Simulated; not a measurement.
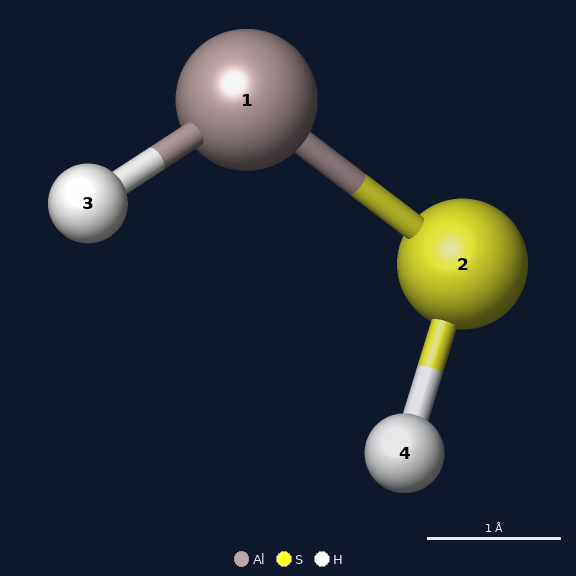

Figure made from data computed with an electronic-structure code.

Atoms carry their numbers in the input. State: neutral, doublet. Geometry: moved along internal coordinates away from the minimum.

Estimate the angles S2–Al1–H3, Al1–S2–H4.

```
    angle  degrees
S2–Al1–H3    116.6
Al1–S2–H4    103.1
```

Time and hardware: the PBE-D4/def2-TZVPP run behind this (4 atoms in its input) took 1.9 s of wall time on 2 threads (processor not recorded). The program was a development build.
